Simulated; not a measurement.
## Run report: Si$_{2}$NH$_{7}$, nudged elastic band (part 1 of 2)

System: Si$_{2}$NH$_{7}$.
Method: RKS PBE0-D4/6-31G*.

The run did not end well. One setting was made poor on purpose. It belongs to a series of runs on one base structure; here: band between the two ends.

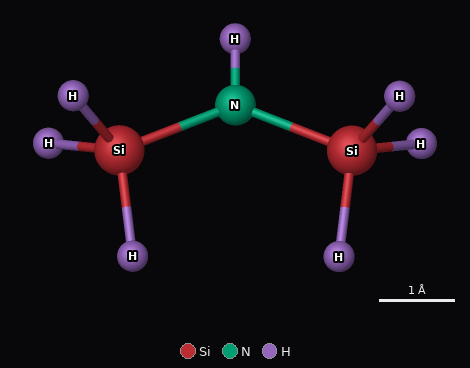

**Figure 1.** The input geometry (ball-and-stick view, seen at a tilt). Bond lengths as drawn: H–N 1.01 Å, H–Si 1.49 Å and N–Si 1.74 Å.

Input file:
```yaml
crystal:
  periodic: [false, false, false]
  atoms:
    - { symbol: Si, position_ang: [-1.034473, 0.765951, -0.89264] }
    - { symbol: "N", position_ang: [0.041452, 0.474946, 0.440207] }
    - { symbol: Si, position_ang: [1.01116, -0.933446, 0.748279] }
    - { symbol: H, position_ang: [-1.415269, -0.557477, -1.453463] }
    - { symbol: H, position_ang: [-0.435134, 1.585687, -1.989337] }
    - { symbol: H, position_ang: [-2.249729, 1.490561, -0.421108] }
    - { symbol: H, position_ang: [0.218332, 1.270903, 1.044055] }
    - { symbol: H, position_ang: [0.401068, -2.065002, 0.00106] }
    - { symbol: H, position_ang: [1.027742, -1.23471, 2.208829] }
    - { symbol: H, position_ang: [2.43485, -0.797412, 0.314127] }
basis:
  gaussian: { orbitals: "6-31G*" }
hamiltonian:
  xc: pbe0
  dispersion: d4
neb:
  order_check: false
  images: 5
  f_tol: 0.05
  max_iterations: 60
  max_displacement: 0.02
  optimiser: lbfgs
  final_atoms:
    - { symbol: Si, position_ang: [-1.05197341, 0.91520426, -1.48823195] }
    - { symbol: "N", position_ang: [-0.50623398, 0.59819059, 0.47703193] }
    - { symbol: Si, position_ang: [0.63298062, -0.79729775, 0.63477123] }
    - { symbol: H, position_ang: [-0.73621457, -0.56212997, -1.77109772] }
    - { symbol: H, position_ang: [0.39408848, 1.34190084, -1.76084034] }
    - { symbol: H, position_ang: [-1.36430172, 0.45750227, 1.00823177] }
    - { symbol: H, position_ang: [-0.10690227, 1.4763129, 0.80633138] }
    - { symbol: H, position_ang: [-0.14565984, -2.012433, 0.31673691] }
    - { symbol: H, position_ang: [1.11309444, -0.87008336, 2.04819368] }
    - { symbol: H, position_ang: [1.77112124, -0.54716577, -0.2711179] }
  initial_path:
    images:
      - { positions_ang: [[-1.034473, 0.765951, -0.89264], [0.041452, 0.474946, 0.440207], [1.01116, -0.933446, 0.748279], [-1.415269, -0.557477, -1.453463], [-0.435134, 1.585687, -1.989337], [-2.249729, 1.490561, -0.421108], [0.218332, 1.270903, 1.044055], [0.401068, -2.065002, 0.00106], [1.027742, -1.23471, 2.208829], [2.43485, -0.797412, 0.314127]] }
      - { positions_ang: [[-1.02435968, 0.8034989, -0.95226759], [-0.03632652, 0.4659552, 0.42557696], [0.9734161, -0.90983774, 0.73364602], [-1.47062448, -0.48761414, -1.50712625], [-0.31960288, 1.54864491, -2.01066261], [-1.97669327, 1.27634482, -0.22163913], [0.10107435, 1.24618636, 1.05202238], [0.36539937, -2.06400942, 0.04432409], [1.02512895, -1.13613998, 2.19265766], [2.36258707, -0.7430279, 0.24347747]] }
      - { positions_ang: [[-1.01424635, 0.84104679, -1.01189519], [-0.11410505, 0.45696439, 0.41094692], [0.93567221, -0.88622948, 0.71901304], [-1.52597995, -0.41775128, -1.5607895], [-0.20407176, 1.51160281, -2.03198822], [-1.70365755, 1.06212863, -0.02217026], [-0.01618331, 1.22146973, 1.05998975], [0.32973073, -2.06301685, 0.08758819], [1.0225159, -1.03756995, 2.17648632], [2.29032414, -0.6886438, 0.17282794]] }
      - { positions_ang: [[-1.00413303, 0.87859469, -1.07152278], [-0.19188357, 0.44797359, 0.39631688], [0.89792831, -0.86262122, 0.70438006], [-1.58133543, -0.34788842, -1.61445276], [-0.08854065, 1.47456072, -2.05331382], [-1.43062182, 0.84791245, 0.17729861], [-0.13344096, 1.19675309, 1.06795713], [0.2940621, -2.06202427, 0.13085228], [1.01990285, -0.93899993, 2.16031498], [2.2180612, -0.6342597, 0.10217841]] }
      - { positions_ang: [[-1.02007982, 0.89079788, -1.21042583], [-0.29666704, 0.49804592, 0.4232219], [0.80961241, -0.84084673, 0.68117712], [-1.29962847, -0.41930227, -1.66666774], [0.07233573, 1.43034076, -1.95582266], [-1.40851512, 0.71777572, 0.45427633], [-0.12459473, 1.28993969, 0.98074855], [0.14748812, -2.04549385, 0.19281383], [1.05096671, -0.91602774, 2.12294121], [2.06908122, -0.60522839, -0.02225369]] }
      - { positions_ang: [[-1.03602662, 0.90300107, -1.34932889], [-0.40145051, 0.54811826, 0.45012691], [0.72129652, -0.81907224, 0.65797417], [-1.01792152, -0.49071612, -1.71888273], [0.23321211, 1.3861208, -1.8583315], [-1.38640842, 0.587639, 0.73125405], [-0.1157485, 1.38312629, 0.89353996], [0.00091414, -2.02896343, 0.25477537], [1.08203057, -0.89305555, 2.08556745], [1.92010123, -0.57619708, -0.1466858]] }
      - { positions_ang: [[-1.05197341, 0.91520426, -1.48823195], [-0.50623398, 0.59819059, 0.47703193], [0.63298062, -0.79729775, 0.63477123], [-0.73621457, -0.56212997, -1.77109772], [0.39408848, 1.34190084, -1.76084034], [-1.36430172, 0.45750227, 1.00823177], [-0.10690227, 1.4763129, 0.80633138], [-0.14565984, -2.012433, 0.31673691], [1.11309444, -0.87008336, 2.04819368], [1.77112124, -0.54716577, -0.2711179]] }
```

Machine: 1 thread of Intel Xeon @ 2.70GHz, 189 GiB of memory available, shared host.

Launched with:
```bash
dft run input.yaml --threads 1 --pin off --max-ram 2048MiB --backend cpu --events-out ev --progress --plain --runs-dir out
```

Log:
```
Engine: dft, x86_64-unknown-linux-gnu
Functional definition: PBE0
  parameter a = 0.25
  parameter kappa = 0.804
  parameter beta = 0.06672455060314922
  exchange = (1 - a)*pbe_x(kappa = kappa, mu = beta*pi^2/3) + a*exact_x
  correlation = pbe_c(beta = beta)
745 factors; integrals over basis functions are off by at most 7.2e-4 eV
mean field evaluation 1: about -17345.6150 eV, gradient 4.9e1 eV
mean field evaluation 2: about -17337.8265 eV, gradient 7.4e1 eV
mean field evaluation 4: about -17350.3449 eV, gradient 7.2e-1 eV
mean field evaluation 8: about -17350.3667 eV, gradient 8.8e-3 eV
mean field -17350.36669523 eV, -637.6142155487 hartree, gradient 2.2e-5 eV, S^2 0.000000; 0 other end points of the search recorded, 0 dependent functions left out
the calculation of the forces begins
reference -17350.36672402 eV, -637.6142166068 hartree; 21, 21 occupied and 46, 46 virtual orbitals, 745 factors
746 factors; integrals over basis functions are off by at most 8.1e-4 eV
mean field evaluation 16: about -17348.6759 eV, gradient 4.5e0 eV
mean field -17348.75458022 eV, -637.5549714148 hartree, gradient 1.4e-5 eV, S^2 0.000000; 0 other end points of the search recorded, 0 dependent functions left out
[... from here on the field's lines of each further geometry are left out, up to the last ...]
NEB iter   1: max|band force component| = 6.713e0 eV/Å  barrier→ = 4.1253 eV  barrier← = 2.5351 eV  Δτ_max = 0.0200 Å  (162 SCF iters)
NEB iter   2: max|band force component| = 5.243e0 eV/Å  barrier→ = 3.9261 eV  barrier← = 2.3359 eV  Δτ_max = 0.0200 Å  (126 SCF iters)
NEB iter   3: max|band force component| = 4.312e0 eV/Å  barrier→ = 3.7367 eV  barrier← = 2.1465 eV  Δτ_max = 0.0200 Å  (126 SCF iters)
NEB iter   4: max|band force component| = 3.704e0 eV/Å  barrier→ = 3.5936 eV  barrier← = 2.0034 eV  Δτ_max = 0.0200 Å  (119 SCF iters)
NEB iter   5: max|band force component| = 3.373e0 eV/Å  barrier→ = 3.4744 eV  barrier← = 1.8842 eV  Δτ_max = 0.0200 Å  (115 SCF iters)
NEB iter   6: max|band force component| = 3.071e0 eV/Å  barrier→ = 3.3713 eV  barrier← = 1.7811 eV  Δτ_max = 0.0200 Å  (117 SCF iters)
NEB iter   7: max|band force component| = 2.778e0 eV/Å  barrier→ = 3.2803 eV  barrier← = 1.6902 eV  Δτ_max = 0.0200 Å  (117 SCF iters)
NEB iter   8: max|band force component| = 2.481e0 eV/Å  barrier→ = 3.2001 eV  barrier← = 1.6099 eV  Δτ_max = 0.0200 Å  (117 SCF iters)
NEB iter   9: max|band force component| = 2.176e0 eV/Å  barrier→ = 3.1304 eV  barrier← = 1.5402 eV  Δτ_max = 0.0200 Å  (117 SCF iters)
NEB iter  10: max|band force component| = 1.861e0 eV/Å  barrier→ = 3.0719 eV  barrier← = 1.4817 eV  Δτ_max = 0.0200 Å  (114 SCF iters)
NEB iter  11: max|band force component| = 1.565e0 eV/Å  barrier→ = 3.0280 eV  barrier← = 1.4378 eV  Δτ_max = 0.0200 Å  (112 SCF iters)
NEB iter  12: max|band force component| = 1.280e0 eV/Å  barrier→ = 2.9935 eV  barrier← = 1.4033 eV  Δτ_max = 0.0200 Å  (111 SCF iters)
NEB iter  13: max|band force component| = 1.017e0 eV/Å  barrier→ = 2.9686 eV  barrier← = 1.3784 eV  Δτ_max = 0.0200 Å  (111 SCF iters)
NEB iter  14: max|band force component| = 7.659e-1 eV/Å  barrier→ = 2.9507 eV  barrier← = 1.3605 eV  Δτ_max = 0.0200 Å  (119 SCF iters)
NEB iter  15: max|band force component| = 5.478e-1 eV/Å  barrier→ = 2.9395 eV  barrier← = 1.3493 eV  Δτ_max = 0.0200 Å  (125 SCF iters)
NEB iter  16: max|band force component| = 1.233e0 eV/Å  barrier→ = 2.9336 eV  barrier← = 1.3434 eV  CI = image 3  Δτ_max = 0.0200 Å  (120 SCF iters)
NEB iter  17: max|band force component| = 1.063e0 eV/Å  barrier→ = 2.9959 eV  barrier← = 1.4058 eV  CI = image 3  Δτ_max = 0.0200 Å  (114 SCF iters)
NEB iter  18: max|band force component| = 9.276e-1 eV/Å  barrier→ = 3.0518 eV  barrier← = 1.4616 eV  CI = image 3  Δτ_max = 0.0200 Å  (112 SCF iters)
NEB iter  19: max|band force component| = 7.746e-1 eV/Å  barrier→ = 3.0998 eV  barrier← = 1.5096 eV  CI = image 3  Δτ_max = 0.0200 Å  (113 SCF iters)
NEB iter  20: max|band force component| = 6.046e-1 eV/Å  barrier→ = 3.1387 eV  barrier← = 1.5485 eV  CI = image 3  Δτ_max = 0.0200 Å  (115 SCF iters)
NEB iter  21: max|band force component| = 4.123e-1 eV/Å  barrier→ = 3.1669 eV  barrier← = 1.5767 eV  CI = image 3  Δτ_max = 0.0200 Å  (117 SCF iters)
NEB iter  22: max|band force component| = 3.952e-1 eV/Å  barrier→ = 3.1822 eV  barrier← = 1.5920 eV  CI = image 3  Δτ_max = 0.0200 Å  (118 SCF iters)
NEB iter  23: max|band force component| = 3.926e-1 eV/Å  barrier→ = 3.1848 eV  barrier← = 1.5947 eV  CI = image 3  Δτ_max = 0.0200 Å  (118 SCF iters)
NEB iter  24: max|band force component| = 3.604e-1 eV/Å  barrier→ = 3.1784 eV  barrier← = 1.5882 eV  CI = image 3  Δτ_max = 0.0200 Å  (116 SCF iters)
NEB iter  25: max|band force component| = 3.510e-1 eV/Å  barrier→ = 3.1661 eV  barrier← = 1.5759 eV  CI = image 3  Δτ_max = 0.0200 Å  (120 SCF iters)
NEB iter  26: max|band force component| = 4.400e-1 eV/Å  barrier→ = 3.1511 eV  barrier← = 1.5609 eV  CI = image 3  Δτ_max = 0.0085 Å  (118 SCF iters)
NEB iter  27: max|band force component| = 3.734e-1 eV/Å  barrier→ = 3.1542 eV  barrier← = 1.5640 eV  CI = image 3  Δτ_max = 0.0200 Å  (105 SCF iters)
NEB iter  28: max|band force component| = 2.457e-1 eV/Å  barrier→ = 3.1585 eV  barrier← = 1.5683 eV  CI = image 3  Δτ_max = 0.0200 Å  (112 SCF iters)
NEB iter  29: max|band force component| = 1.926e-1 eV/Å  barrier→ = 3.1558 eV  barrier← = 1.5656 eV  CI = image 3  Δτ_max = 0.0200 Å  (119 SCF iters)
NEB iter  30: max|band force component| = 2.513e-1 eV/Å  barrier→ = 3.1468 eV  barrier← = 1.5566 eV  CI = image 3  Δτ_max = 0.0047 Å  (115 SCF iters)
NEB iter  31: max|band force component| = 1.988e-1 eV/Å  barrier→ = 3.1469 eV  barrier← = 1.5567 eV  CI = image 3  Δτ_max = 0.0200 Å  (98 SCF iters)
NEB iter  32: max|band force component| = 1.973e-1 eV/Å  barrier→ = 3.1469 eV  barrier← = 1.5567 eV  CI = image 3  Δτ_max = 0.0200 Å  (113 SCF iters)
NEB iter  33: max|band force component| = 2.686e-1 eV/Å  barrier→ = 3.1420 eV  barrier← = 1.5518 eV  CI = image 3  Δτ_max = 0.0042 Å  (114 SCF iters)
NEB iter  34: max|band force component| = 1.711e-1 eV/Å  barrier→ = 3.1410 eV  barrier← = 1.5508 eV  CI = image 3  Δτ_max = 0.0059 Å  (108 SCF iters)
NEB iter  35: max|band force component| = 2.063e-1 eV/Å  barrier→ = 3.1400 eV  barrier← = 1.5499 eV  CI = image 3  Δτ_max = 0.0033 Å  (100 SCF iters)
NEB iter  36: max|band force component| = 1.229e-1 eV/Å  barrier→ = 3.1394 eV  barrier← = 1.5492 eV  CI = image 3  Δτ_max = 0.0035 Å  (106 SCF iters)
NEB iter  37: max|band force component| = 1.682e-1 eV/Å  barrier→ = 3.1389 eV  barrier← = 1.5487 eV  CI = image 3  Δτ_max = 0.0027 Å  (94 SCF iters)
NEB iter  38: max|band force component| = 1.100e-1 eV/Å  barrier→ = 3.1383 eV  barrier← = 1.5481 eV  CI = image 3  Δτ_max = 0.0043 Å  (99 SCF iters)
NEB iter  39: max|band force component| = 1.712e-1 eV/Å  barrier→ = 3.1376 eV  barrier← = 1.5474 eV  CI = image 3  Δτ_max = 0.0028 Å  (98 SCF iters)
NEB iter  40: max|band force component| = 1.062e-1 eV/Å  barrier→ = 3.1370 eV  barrier← = 1.5468 eV  CI = image 3  Δτ_max = 0.0025 Å  (104 SCF iters)
NEB iter  41: max|band force component| = 1.532e-1 eV/Å  barrier→ = 3.1364 eV  barrier← = 1.5462 eV  CI = image 3  Δτ_max = 0.0024 Å  (90 SCF iters)
NEB iter  42: max|band force component| = 1.042e-1 eV/Å  barrier→ = 3.1358 eV  barrier← = 1.5457 eV  CI = image 3  Δτ_max = 0.0036 Å  (97 SCF iters)
NEB iter  43: max|band force component| = 1.635e-1 eV/Å  barrier→ = 3.1350 eV  barrier← = 1.5448 eV  CI = image 3  Δτ_max = 0.0027 Å  (96 SCF iters)
NEB iter  44: max|band force component| = 1.034e-1 eV/Å  barrier→ = 3.1344 eV  barrier← = 1.5442 eV  CI = image 3  Δτ_max = 0.0023 Å  (103 SCF iters)
NEB iter  45: max|band force component| = 1.477e-1 eV/Å  barrier→ = 3.1339 eV  barrier← = 1.5437 eV  CI = image 3  Δτ_max = 0.0023 Å  (88 SCF iters)
NEB iter  46: max|band force component| = 1.015e-1 eV/Å  barrier→ = 3.1334 eV  barrier← = 1.5432 eV  CI = image 3  Δτ_max = 0.0035 Å  (96 SCF iters)
NEB iter  47: max|band force component| = 1.570e-1 eV/Å  barrier→ = 3.1326 eV  barrier← = 1.5424 eV  CI = image 3  Δτ_max = 0.0027 Å  (98 SCF iters)
NEB iter  48: max|band force component| = 1.017e-1 eV/Å  barrier→ = 3.1320 eV  barrier← = 1.5419 eV  CI = image 3  Δτ_max = 0.0022 Å  (104 SCF iters)
NEB iter  49: max|band force component| = 1.436e-1 eV/Å  barrier→ = 3.1315 eV  barrier← = 1.5414 eV  CI = image 3  Δτ_max = 0.0022 Å  (89 SCF iters)
NEB iter  50: max|band force component| = 9.943e-2 eV/Å  barrier→ = 3.1311 eV  barrier← = 1.5409 eV  CI = image 3  Δτ_max = 0.0034 Å  (97 SCF iters)
NEB iter  51: max|band force component| = 1.513e-1 eV/Å  barrier→ = 3.1303 eV  barrier← = 1.5401 eV  CI = image 3  Δτ_max = 0.0026 Å  (96 SCF iters)
NEB iter  52: max|band force component| = 9.975e-2 eV/Å  barrier→ = 3.1298 eV  barrier← = 1.5396 eV  CI = image 3  Δτ_max = 0.0021 Å  (99 SCF iters)
NEB iter  53: max|band force component| = 1.400e-1 eV/Å  barrier→ = 3.1293 eV  barrier← = 1.5392 eV  CI = image 3  Δτ_max = 0.0022 Å  (88 SCF iters)
NEB iter  54: max|band force component| = 9.731e-2 eV/Å  barrier→ = 3.1289 eV  barrier← = 1.5387 eV  CI = image 3  Δτ_max = 0.0034 Å  (95 SCF iters)
NEB iter  55: max|band force component| = 1.462e-1 eV/Å  barrier→ = 3.1282 eV  barrier← = 1.5380 eV  CI = image 3  Δτ_max = 0.0025 Å  (92 SCF iters)
NEB iter  56: max|band force component| = 9.780e-2 eV/Å  barrier→ = 3.1277 eV  barrier← = 1.5375 eV  CI = image 3  Δτ_max = 0.0021 Å  (102 SCF iters)
NEB iter  57: max|band force component| = 1.367e-1 eV/Å  barrier→ = 3.1273 eV  barrier← = 1.5371 eV  CI = image 3  Δτ_max = 0.0021 Å  (87 SCF iters)
NEB iter  58: max|band force component| = 9.507e-2 eV/Å  barrier→ = 3.1268 eV  barrier← = 1.5367 eV  CI = image 3  Δτ_max = 0.0033 Å  (94 SCF iters)
NEB iter  59: max|band force component| = 1.415e-1 eV/Å  barrier→ = 3.1262 eV  barrier← = 1.5360 eV  CI = image 3  Δτ_max = 0.0024 Å  (89 SCF iters)
the calculation of the forces begins
reference -17348.34187162 eV, -637.5398046534 hartree; 21, 21 occupied and 46, 46 virtual orbitals, 745 factors
these checks for a lower state are left out or cut short: starts, cluster_reference, orbital_swaps, neighbouring_geometries, increment
746 factors; integrals over basis functions are off by at most 8.7e-4 eV
mean field -17348.72037544 eV, -637.5537144123 hartree, gradient 7.8e-6 eV, S^2 0.000000; 0 other end points of the search recorded, 0 dependent functions left out
the calculation of the forces begins
reference -17348.72040333 eV, -637.5537154374 hartree; 21, 21 occupied and 46, 46 virtual orbitals, 746 factors
NEB iter  60: max|band force component| = 9.585e-2 eV/Å  barrier→ = 3.1257 eV  barrier← = 1.5355 eV  CI = image 3  Δτ_max = 0.0020 Å  (101 SCF iters)
```

Time and hardware: the PBE0-D4/6-31G* path search behind this (10 atoms in its input) lasted 13 min of wall time on one thread of Intel Xeon at 2.7 GHz. The machine was shared with other jobs. The program was a development build.
